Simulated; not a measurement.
**Simulated STM of Pd(110)-(2x1)-K surface alloy**

Wanted: filled- and empty-state images of Pd(110)-(2x1)-K surface alloy.

Program: an electronic-structure code. Level of theory: plane-wave DFT, PBE, built-in PAW, in the first sound run; inputs show where later runs differ. Results are calculated unless marked as measured.

### 1. The starting structure

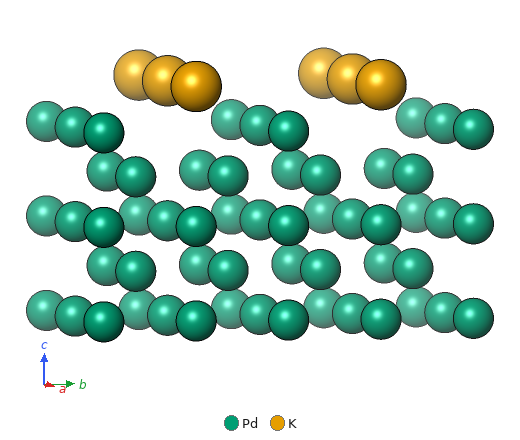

Start, viewed from the side, with the c axis up; palladium teal, potassium orange. 2×2×1 cells are drawn. Some periodic images of atoms are drawn too.

The cell holds 10 atoms: 9 Pd and 1 K. Cell: a = 3.890 Å, b = 5.501 Å, c = 23.825 Å, α = 90.0°, β = 90.0°, γ = 90.0°. Vacuum lies along c.

### 2. Relaxing the slab

The structure is relaxed first, because levels and dipoles at a surface follow the positions of the outer atoms.

The input, input.yaml:

```yaml
crystal:
  lattice:
    - [3.89, 0.0, 0.0]
    - [0.0, 5.5012907576, 0.0]
    - [0.0, 0.0, 23.8252907576]
  atoms:
    - { symbol: Pd, position: [0.0, 0.0, 0.3567637468] }
    - { symbol: Pd, position: [0.0, 0.5, 0.3567637468] }
    - { symbol: Pd, position: [0.5, 0.25, 0.4144890734] }
    - { symbol: Pd, position: [0.5, 0.75, 0.4144890734] }
    - { symbol: Pd, position: [0.0, 0.0, 0.4722144] }
    - { symbol: Pd, position: [0.0, 0.5, 0.4722144] }
    - { symbol: Pd, position: [0.5, 0.25, 0.5299397265] }
    - { symbol: Pd, position: [0.5, 0.75, 0.5299397265] }
    - { symbol: Pd, position: [0.0, 0.0, 0.5876650531] }
    - { symbol: K, position: [0.0, 0.5, 0.6432362532] }
kpoints:
  mp_grid: { grid: [7, 5, 1] }
hamiltonian:
  xc: pbe
scf:
  occupations: { method: fermi_dirac, width: 0.1 }
  convergence: { dr2_threshold: 1.0e-08 }
efield:
  axis: 3
  dipole_correction: true
  ramp_position: 0.97
  ramp_width: 0.06
relax:
  f_tol: 0.015
  max_steps: 90
  constraints: [{ sites: [0, 1, 2, 3] }]
output:
  write_potential: true
  write_density: true
  volumetric_format: npy
```

Launch:

```sh
> dft run input.yaml --threads 4 --pin off --max-ram 6144MiB --backend cpu --events-out ev --progress --plain --runs-dir out
```

Numbers of over 12 decimals in the logs are rounded to 6 here.

What it wrote:

```text
Engine: dft, aarch64-unknown-linux-gnu
Pseudopotentials: kind: paw
Pseudopotential: Pd, paw, valence charge 18, recommended cutoff 420 eV (normal), Pd.paw
Pseudopotential: K, paw, valence charge 9, recommended cutoff 420 eV (normal), K.paw
Functional definition: PBE
  parameter kappa = 0.804
  parameter beta = 0.066725
  exchange = pbe_x(kappa = kappa, mu = beta*pi^2/3)
  correlation = pbe_c(beta = beta)
Crystal: 10 atoms, lattice volume = 509.862 Å³
Basis set: ecut = 420 eV, 10013 PW (Γ), exchange–correlation on 54×80×320 points (8 copies of the dense FFT grid, shifted against one another)
Bands: 103, of which v1, the nominal top of the filled ones, is band 86 counted from 1 (85 counted from 0)
Symmetry: 4 space group operations
Space group: Pmm2 (ITA 25), of the structure as read, at distance tolerance 8.0e-5 Å
k-points: 12 of 35
Non-local potential: Pd, projectors of the file, l = 0: 2, l = 1: 2, l = 2: 2, l = 3: 1
Non-local potential: K, projectors of the file, l = 0: 3, l = 1: 2, l = 2: 2
PAW form: soft (Blöchl's): semilocal exchange-correlation on the pseudo side does not see the compensation charge
PAW one-centre angular grid: Pd, 590 points (default); XC on 64 Gauss nodes
PAW one-centre angular grid: K, 110 points (default); XC on 64 Gauss nodes
Initial density: superposition of atomic densities (neutral atoms: chi_scale 0, normalization atom), corrected by the library's trained network
Initial wavefunctions: pseudopotential atomic-orbital guess
Functional: x = pbe(κ = 0.804, μ = 0.219515), c = pbe(β = 0.066725)
SCF iter   1: F=—  HF=-64290.579962 eV  |F-HF|=—  |Δ(HF+E_count)|=         —  Δρ=5.78e-3  dr2=9.54e-1  ethr=1.77e-3  p=0.267 e·Å  D=9.46e-2 V/Å  ΔV_dip=-2.25 eV  dr2_dipole=2.70e-1  V_vac-E_F(+/−)=2.32/4.58 eV  ⟨swp⟩=7.8  Hψ=5564  notcnv=0  defer=25
efield: sawtooth ramp at fractional position 0.9700 (set: `efield.ramp_position`, or a place that a band, a saddle search or an elastic batch's reference lends), width 0.0600; the density the first Hamiltonian is built on has a dipole p = 0.267 e·Å; the dipole correction subtracts the counter field D = 9.46e-2 V/Å, which shifts the + side's vacuum level by -2.25 eV against the − side's; the planar-averaged density in the ramp window peaks in size at 5.3e-6 e/Å³
preconditioner: auto → LDOS  [metal: Δε(μ)=0.009 eV  Ē_g=6.239 eV  σ=0.100 eV  W_gap=0.02  n_scr=108 (ndim 8)  ℏωp=16.2 eV  f_vac=0.620  D(μ)=16.62/eV (n_scr^D=136)  β→1.0]
SCF iter   2: F=—  HF=-64290.562697 eV  |F-HF|=—  |Δ(HF+E_count)|=   1.73e-2  Δρ=3.33e-3  dr2=9.75e-2  ethr=5.58e-4  p=0.315 e·Å  D=1.12e-1 V/Å  ΔV_dip=-2.66 eV  dr2_dipole=1.11e-2  V_vac-E_F(+/−)=2.07/4.73 eV  ⟨swp⟩=2.0  Hψ=1551  notcnv=0  defer=43
SCF iter   3: F=—  HF=-64290.562103 eV  |F-HF|=—  |Δ(HF+E_count)|=   5.94e-4  Δρ=1.74e-3  dr2=5.42e-2  ethr=5.70e-5  p=0.322 e·Å  D=1.14e-1 V/Å  ΔV_dip=-2.72 eV  dr2_dipole=3.97e-3  V_vac-E_F(+/−)=2.00/4.72 eV  ⟨swp⟩=2.0  Hψ=1911  notcnv=0  defer=43
SCF iter   4: F=—  HF=-64290.555497 eV  |F-HF|=—  |Δ(HF+E_count)|=   6.61e-3  Δρ=8.15e-4  dr2=4.90e-3  ethr=3.17e-5  p=0.331 e·Å  D=1.17e-1 V/Å  ΔV_dip=-2.80 eV  dr2_dipole=7.38e-5  V_vac-E_F(+/−)=1.96/4.76 eV  ⟨swp⟩=2.2  Hψ=1743  notcnv=0  defer=43
SCF iter   5: F=—  HF=-64290.555461 eV  |F-HF|=—  |Δ(HF+E_count)|=   3.56e-5  Δρ=2.67e-4  dr2=1.52e-3  ethr=2.86e-6  p=0.335 e·Å  D=1.19e-1 V/Å  ΔV_dip=-2.83 eV  dr2_dipole=2.86e-5  V_vac-E_F(+/−)=1.94/4.76 eV  ⟨swp⟩=2.2  Hψ=1918  notcnv=0  defer=43
SCF iter   6: F=—  HF=-64290.555486 eV  |F-HF|=—  |Δ(HF+E_count)|=   2.52e-5  Δρ=1.27e-4  dr2=2.01e-4  ethr=8.88e-7  p=0.336 e·Å  D=1.19e-1 V/Å  ΔV_dip=-2.84 eV  dr2_dipole=4.47e-8  V_vac-E_F(+/−)=1.93/4.77 eV  ⟨swp⟩=1.9  Hψ=1342  notcnv=0  defer=43
SCF iter   7: F=—  HF=-64290.555491 eV  |F-HF|=—  |Δ(HF+E_count)|=   4.93e-6  Δρ=5.13e-5  dr2=2.24e-5  ethr=1.18e-7  p=0.337 e·Å  D=1.20e-1 V/Å  ΔV_dip=-2.85 eV  dr2_dipole=2.02e-6  V_vac-E_F(+/−)=1.92/4.77 eV  ⟨swp⟩=2.1  Hψ=1618  notcnv=0  defer=43
SCF iter   8: F=—  HF=-64290.555545 eV  |F-HF|=—  |Δ(HF+E_count)|=   5.43e-5  Δρ=1.69e-5  dr2=2.37e-6  ethr=1.31e-8  p=0.337 e·Å  D=1.20e-1 V/Å  ΔV_dip=-2.85 eV  dr2_dipole=3.93e-9  V_vac-E_F(+/−)=1.92/4.77 eV  ⟨swp⟩=2.1  Hψ=1742  notcnv=0  defer=43
SCF iter   9: F=—  HF=-64290.555062 eV  |F-HF|=—  |Δ(HF+E_count)|=   4.83e-4  Δρ=8.16e-6  dr2=6.27e-7  ethr=1.39e-9  p=0.337 e·Å  D=1.20e-1 V/Å  ΔV_dip=-2.85 eV  dr2_dipole=3.40e-9  V_vac-E_F(+/−)=1.92/4.77 eV  ⟨swp⟩=2.2  Hψ=1823  notcnv=0  defer=42
SCF iter  10: F=—  HF=-64290.555062 eV  |F-HF|=—  |Δ(HF+E_count)|=   3.26e-8  Δρ=4.13e-6  dr2=1.56e-7  ethr=3.67e-10  p=0.337 e·Å  D=1.20e-1 V/Å  ΔV_dip=-2.85 eV  dr2_dipole=1.01e-9  V_vac-E_F(+/−)=1.92/4.77 eV  ⟨swp⟩=2.0  Hψ=1700  notcnv=0  defer=42
SCF iter  11: F=—  HF=-64290.555062 eV  |F-HF|=—  |Δ(HF+E_count)|=   1.67e-7  Δρ=1.43e-6  dr2=1.63e-8  ethr=9.11e-11  p=0.337 e·Å  D=1.20e-1 V/Å  ΔV_dip=-2.85 eV  dr2_dipole=2.33e-10  V_vac-E_F(+/−)=1.92/4.77 eV  ⟨swp⟩=2.2  Hψ=1716  notcnv=0  defer=42
SCF iter  12: F=-64290.555062 eV  HF=-64290.555062 eV  |F-HF|=1.17e-8  |Δ(HF+E_count)|=   6.07e-8  Δρ=5.99e-7  dr2=2.54e-9  ethr=5.85e-12  p=0.337 e·Å  D=1.20e-1 V/Å  ΔV_dip=-2.85 eV  dr2_dipole=1.60e-10  V_vac-E_F(+/−)=1.92/4.77 eV  ⟨swp⟩=8.4  Hψ=7411  notcnv=0
SCF 1 converged in 12 iterations: F = -64290.555062 eV  dr2 = 2.54e-9
  greatest PAW one-centre occupation: 0.999 electrons in one spin orbital (limit 2), on the Pd atom at site 8 (counted from 0), in its partial waves of l = 0
relax step   1: F+E_penalty+E_count = -64290.55506244 eV  Δ(F+E_penalty+E_count) = +0.000e0 eV  max|allowed force component| = 6.226e-1 eV/Å  Δτ_max = 0.0000 Å  (12 SCF iters, accepted)
Initial density: handed on by an earlier stage of this run
Initial wavefunctions: those handed on with the density
iter 1 solved again at ethr=2.31e-4 eV; its pass at ethr=3.10e-3 eV (dr2=3.95e-1 eV) is discarded
SCF iter   1: F=—  HF=-64290.725480 eV  |F-HF|=—  |Δ(HF+E_count)|=         —  Δρ=7.72e-3  dr2=3.80e-1  ethr=2.31e-4  p=0.337 e·Å  D=1.20e-1 V/Å  ΔV_dip=-2.85 eV  dr2_dipole=3.92e-2  V_vac-E_F(+/−)=1.94/4.79 eV  ⟨swp⟩=1.4  Hψ=4316  notcnv=0  defer=36
[...]
SCF iter   9: F=—  HF=-64290.676430 eV  |F-HF|=—  |Δ(HF+E_count)|=   4.10e-7  Δρ=2.66e-6  dr2=7.18e-8  ethr=2.96e-10  p=0.340 e·Å  D=1.21e-1 V/Å  ΔV_dip=-2.88 eV  dr2_dipole=3.34e-9  V_vac-E_F(+/−)=1.91/4.79 eV  ⟨swp⟩=2.3  Hψ=1766  notcnv=0  defer=44
SCF iter  10: F=—  HF=-64290.676430 eV  |F-HF|=—  |Δ(HF+E_count)|=   1.99e-7  Δρ=9.62e-7  dr2=1.10e-8  ethr=4.20e-11  p=0.340 e·Å  D=1.21e-1 V/Å  ΔV_dip=-2.88 eV  dr2_dipole=7.40e-11  V_vac-E_F(+/−)=1.91/4.79 eV  ⟨swp⟩=2.0  Hψ=1522  notcnv=0  defer=44
SCF iter  11: F=-64290.676430 eV  HF=-64290.676430 eV  |F-HF|=1.95e-9  |Δ(HF+E_count)|=   8.02e-9  Δρ=5.20e-7  dr2=3.77e-9  ethr=5.85e-12  p=0.340 e·Å  D=1.21e-1 V/Å  ΔV_dip=-2.88 eV  dr2_dipole=4.93e-10  V_vac-E_F(+/−)=1.91/4.79 eV  ⟨swp⟩=8.0  Hψ=7139  notcnv=0
SCF 3 converged in 11 iterations: F = -64290.676430 eV  dr2 = 3.77e-9
relax step   3: F+E_penalty+E_count = -64290.67642982 eV  Δ(F+E_penalty+E_count) = -1.135e-2 eV  max|allowed force component| = 3.206e-2 eV/Å  Δτ_max = 0.1066 Å  (11 SCF iters, accepted)
SCF iter   1: F=—  HF=-64290.677188 eV  |F-HF|=—  |Δ(HF+E_count)|=         —  Δρ=3.41e-4  dr2=3.08e-3  ethr=3.55e-6  p=0.340 e·Å  D=1.21e-1 V/Å  ΔV_dip=-2.88 eV  dr2_dipole=6.87e-4  V_vac-E_F(+/−)=1.91/4.79 eV  ⟨swp⟩=3.1  Hψ=2462  notcnv=0  defer=47
efield: sawtooth ramp at fractional position 0.9700 (set: `efield.ramp_position`, or a place that a band, a saddle search or an elastic batch's reference lends), width 0.0600; the density the first Hamiltonian is built on has a dipole p = 0.340 e·Å; the dipole correction subtracts the counter field D = 1.21e-1 V/Å, which shifts the + side's vacuum level by -2.88 eV against the − side's; the planar-averaged density in the ramp window peaks in size at 1.5e-6 e/Å³
preconditioner: auto → LDOS  [metal: Δε(μ)=0.021 eV  Ē_g=6.231 eV  σ=0.100 eV  W_gap=0.05  n_scr=108 (ndim 8)  ℏωp=16.2 eV  f_vac=0.623  D(μ)=16.37/eV (n_scr^D=132)  β→1.0]
SCF iter   2: F=—  HF=-64290.677113 eV  |F-HF|=—  |Δ(HF+E_count)|=   7.59e-5  Δρ=1.90e-4  dr2=3.22e-4  ethr=1.80e-6  p=0.340 e·Å  D=1.21e-1 V/Å  ΔV_dip=-2.87 eV  dr2_dipole=1.71e-5  V_vac-E_F(+/−)=1.92/4.79 eV  ⟨swp⟩=2.2  Hψ=1929  notcnv=0  defer=47
SCF iter   3: F=—  HF=-64290.677057 eV  |F-HF|=—  |Δ(HF+E_count)|=   5.51e-5  Δρ=5.22e-5  dr2=1.08e-4  ethr=1.88e-7  p=0.340 e·Å  D=1.21e-1 V/Å  ΔV_dip=-2.87 eV  dr2_dipole=2.69e-5  V_vac-E_F(+/−)=1.92/4.79 eV  ⟨swp⟩=2.2  Hψ=1856  notcnv=0  defer=47
SCF iter   4: F=—  HF=-64290.677063 eV  |F-HF|=—  |Δ(HF+E_count)|=   5.52e-6  Δρ=3.44e-5  dr2=1.42e-5  ethr=6.34e-8  p=0.339 e·Å  D=1.20e-1 V/Å  ΔV_dip=-2.87 eV  dr2_dipole=2.47e-6  V_vac-E_F(+/−)=1.92/4.79 eV  ⟨swp⟩=2.2  Hψ=1614  notcnv=0  defer=47
SCF iter   5: F=—  HF=-64290.676663 eV  |F-HF|=—  |Δ(HF+E_count)|=   4.00e-4  Δρ=1.04e-5  dr2=1.66e-6  ethr=8.33e-9  p=0.339 e·Å  D=1.20e-1 V/Å  ΔV_dip=-2.87 eV  dr2_dipole=1.61e-7  V_vac-E_F(+/−)=1.92/4.79 eV  ⟨swp⟩=2.2  Hψ=1734  notcnv=0  defer=47
SCF iter   6: F=—  HF=-64290.676664 eV  |F-HF|=—  |Δ(HF+E_count)|=   1.29e-6  Δρ=5.58e-6  dr2=4.28e-7  ethr=9.74e-10  p=0.339 e·Å  D=1.20e-1 V/Å  ΔV_dip=-2.87 eV  dr2_dipole=1.78e-10  V_vac-E_F(+/−)=1.92/4.79 eV  ⟨swp⟩=1.7  Hψ=1363  notcnv=0  defer=47
SCF iter   7: F=—  HF=-64290.676664 eV  |F-HF|=—  |Δ(HF+E_count)|=   1.74e-7  Δρ=2.62e-6  dr2=9.90e-8  ethr=2.50e-10  p=0.339 e·Å  D=1.20e-1 V/Å  ΔV_dip=-2.87 eV  dr2_dipole=1.75e-9  V_vac-E_F(+/−)=1.92/4.79 eV  ⟨swp⟩=1.5  Hψ=1289  notcnv=0  defer=47
SCF iter   8: F=-64290.676665 eV  HF=-64290.676665 eV  |F-HF|=2.05e-8  |Δ(HF+E_count)|=   5.13e-8  Δρ=7.55e-7  dr2=5.22e-9  ethr=5.85e-12  p=0.339 e·Å  D=1.20e-1 V/Å  ΔV_dip=-2.87 eV  dr2_dipole=6.17e-11  V_vac-E_F(+/−)=1.92/4.79 eV  ⟨swp⟩=8.0  Hψ=8148  notcnv=0
SCF 4 converged in 8 iterations: F = -64290.676665 eV  dr2 = 5.22e-9
relax step   4: F+E_penalty+E_count = -64290.67666457 eV  Δ(F+E_penalty+E_count) = -2.347e-4 eV  max|allowed force component| = 5.039e-3 eV/Å  Δτ_max = 0.0136 Å  (8 SCF iters, accepted)
NSCF: frozen V_eff on 12 k-points
the band table was solved once a step of the walk had ended and its energy, with any forces and stress, was formed, with the checks that follow a solve (6362 applications of the Hamiltonian). They found nothing against the state; the energy, forces and stress were not computed again (output.eigenvalues in the input reference)
WARN: The output density's exchange-correlation potential varies sharply where the density is thin. Do not read a vacuum level from v_tot or v_xc, or from such a field of the output density. On a cell that repeats whose density bears no net charge and no dipole along the vacuum's axis use v_es (v_loc + v_h of the components); under efield.dipole_correction with no amplitude use v_es + v_field, which holds any externa [...]
SCF converged after 8 iterations
Free energy (F): -64290.676665 eV
Harris-Foulkes:  -64290.676665 eV  (|F-HF|=2.05e-8)
Internal energy: -64290.145889 eV  (E = F + TS)
E sigma→0 (E₀):  -64290.411277 eV
Entropy (-TS):   -0.530775 eV (-53.078 meV/atom)
Fermi energy:    3.190258 eV
Dipole field:    D = 0.120352 V/Å  (p = 0.339113 e·Å, saw-weighted, corrected)
Work function:   Φ+ = 1.9212 eV   Φ− = 4.7887 eV
Levels:          The Fermi level and band energies are counted from a zero that moves with the ramp; work functions are not
--- Per-component energies (eV) ---
  E_band       = -3983.105905
  E_kinetic    = 4877.366222
  E_local      = -262485.328093  (includes V_loc(G=0)·N_el)
  E_nonlocal   = 1972.440857
  E_hartree    = 128349.533218
  E_xc         = -1646.995580
  E_vxc        = -2060.538313  (∫ρ·V_xc dr)
  E_paw        = -34538.247933  (= ΣΔE_a)
  E_vpaw       = -3000.831294  (= ΣTr[D̂ρ^β])
  E_aug_tail   = 0.001939  (compensation charges beyond the density's cutoff)
  E_efield     = 0.020406  (sawtooth field / dipole correction)
  E_vefield    = 14.702607  (∫n·V_field dr)
  E_ewald      = 99181.063076
  E_smearing   = -0.530775  (= −TS)
  E_closure    = 0.000000  (closes the sum)
  Σ components = -64290.676665   (vs F -64290.676665, Δ=0.00e0)
--- Forces (eV/Å), atoms counted from 1 ---
  atom   1  Pd    -0.00000000     0.00000000     0.15237506
  atom   2  Pd    -0.00000000    -0.00000000     0.27386319
  atom   3  Pd     0.00000000     0.17343277    -0.21429299
  atom   4  Pd     0.00000000    -0.17343277    -0.21429299
  atom   5  Pd    -0.00000000    -0.00000000     0.00503902
  atom   6  Pd    -0.00000000     0.00000000     0.00045978
  atom   7  Pd    -0.00000000    -0.00204427    -0.00189239
  atom   8  Pd     0.00000000     0.00204427    -0.00189239
  atom   9  Pd    -0.00000000     0.00000000     0.00091799
  atom  10  K      0.00000000    -0.00000000    -0.00030930
  max |Σ_I F_I| component: 2.50e-5 eV/Å
--- Band table (eV; the first three rows and the last of 12) ---
  k-point 0: bands = [... 82 lower, 3.0037, 3.0839, 3.1759, 3.2239, 3.3392, 3.5424, 4.2441, 5.1625, ... 13 higher]
  k-point 1: bands = [... 82 lower, 2.9724, 3.1183, 3.1766, 3.2770, 3.2963, 3.4913, 3.8688, 4.1296, ... 13 higher]
  k-point 2: bands = [... 82 lower, 2.7529, 2.7785, 2.9144, 3.0061, 3.1993, 3.3247, 3.5077, 3.7283, ... 13 higher]
  k-point 11: bands = [... 82 lower, 2.6664, 2.6987, 2.9220, 3.1356, 3.6390, 4.1925, 4.6186, 5.0680, ... 13 higher]
--- Relaxed structure (4 steps of the walk, 4 accepted, 0 SCFs on fresh bases) ---
  F+E_penalty+E_count = -64290.67666457 eV   max|allowed force component| = 5.039e-3 eV/Å
  atoms:
    - { symbol: Pd, position: [0.0, 0.0, 0.356764] }
    - { symbol: Pd, position: [0.0, 0.500000, 0.356764] }
    - { symbol: Pd, position: [0.5, 0.250000, 0.414489] }
    - { symbol: Pd, position: [0.5, 0.750000, 0.414489] }
    - { symbol: Pd, position: [0, 0, 0.472101] }
    - { symbol: Pd, position: [-1.5773659077546348e-18, 0.500000, 0.476854] }
    - { symbol: Pd, position: [0.5, 0.252842, 0.534711] }
    - { symbol: Pd, position: [0.5, 0.747158, 0.534711] }
    - { symbol: Pd, position: [4.921664144297564e-19, 0, 0.586217] }
    - { symbol: K, position: [1.8951453963936967e-18, 0.500000, 0.637662] }
```

The job ended after 67 s (4 threads of Arm Neoverse V2, shared host; peak memory 1.6 GiB).

The steps of the relaxation:

```csv
step,energy less that of the first step (eV),largest force component (eV/Å)
1,0.0000,0.6226
2,-0.1100,0.1801
3,-0.1214,0.0321
4,-0.1216,0.0050
```

Forces are held to the 4 operations that the run works with; a distortion that breaks them can't arise in this run.

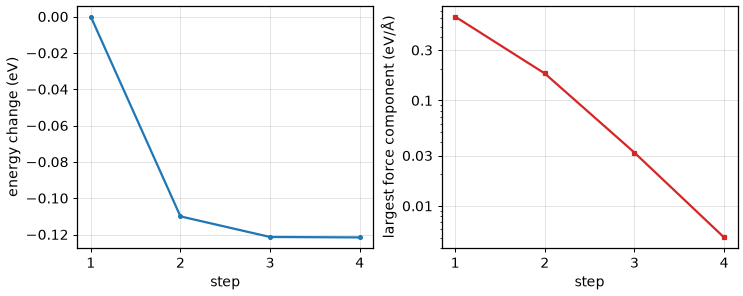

Energy and largest force along the relaxation.

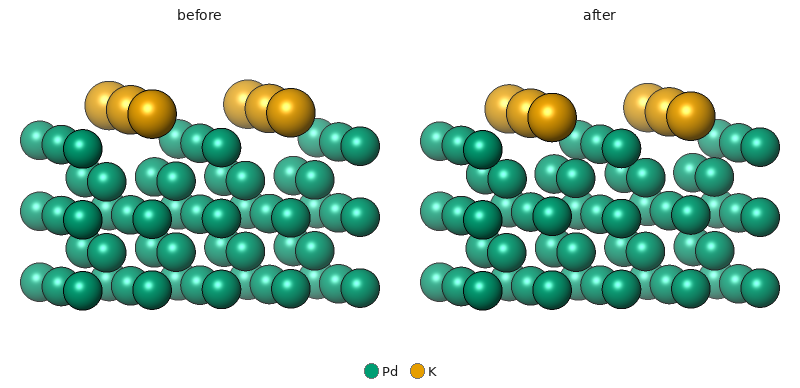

Before and after, at one scale.

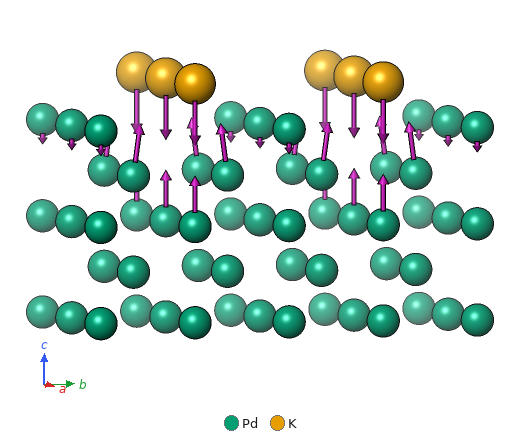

Displacements in the relaxation, exaggerated; the longest in the cell stands for 0.13 Å. 2×2×1 cells are drawn. Some periodic images of atoms are drawn too.

The atoms that moved most (Å):

```
atom     dx      dy      dz  length
 K10  0.000   0.000  -0.133   0.133
 Pd7  0.000   0.016   0.114   0.115
 Pd8  0.000  -0.016   0.114   0.115
 Pd6  0.000   0.000   0.111   0.111
 Pd9  0.000   0.000  -0.034   0.034
```

This step gave:

```yaml
energy_at_zero_smearing: -64290.4113 eV
work_function_upper_face: 1.921 eV
work_function_lower_face: 4.789 eV
dipole_along_the_normal: 0.3391 e·Å
step_between_the_vacuum_levels: -2.867 eV
```

The relaxation took 4 steps and lowered the energy by 0.12 eV; the largest force on the free atoms ends at 0.0050 eV/Å.

The work function of the upper face is 1.92 eV.

(Part 1 of 3 ends here.)

[Logs are printed without paths, hosts, clocks, repeated set-up lines and the standing remarks that a program may print on its own settings, such as how far it seeks lower states.]

[Hosts, paths, dates, database ids (printed as entryN), source tags and the programs' standing remarks are cut or masked in the printed files.]
